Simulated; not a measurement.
# Relaxation around N on the Si site in Si

N on the Si site in Si, a crystal with space group Fd3̄m: charge state +1, in a supercell of 64 atoms whose total spin moment was set to 2 μB. The atoms were relaxed with PBE.

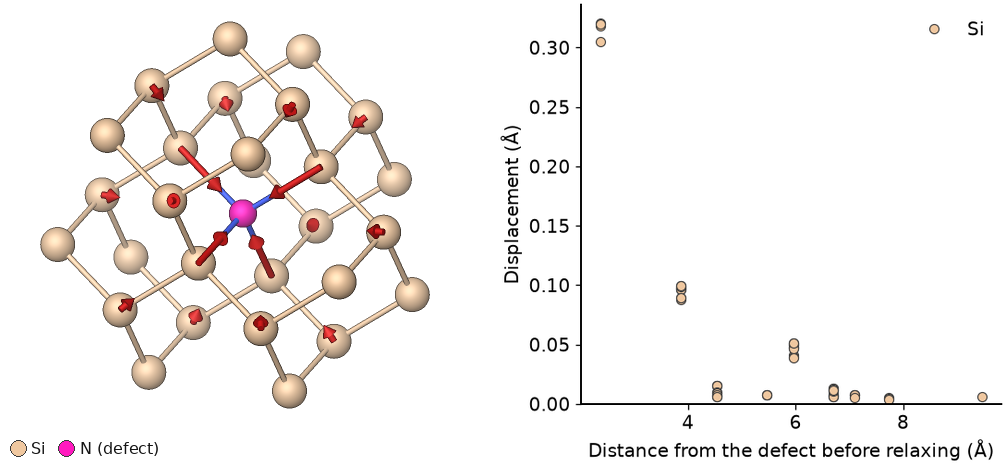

Left: the surroundings of the defect before relaxing, with arrows 5 times as long as the displacements. Right: how far each other atom moves.

The nearest neighbours of the N atom are four Si. Their distance from it shrinks from 2.37 to 2.05 Å on average. The largest displacement of another atom is 0.32 Å; beyond 5.5 Å, half the shortest distance between a defect and its periodic image, no atom moves by more than 0.06 Å.

Run time: 72 s on 4 threads of Arm Neoverse V2, shared host (relaxation of atoms, PBE, spin-polarised, Si63N, 64 atoms, charge +1, k-mesh 1×1×1, cutoff 420 eV).
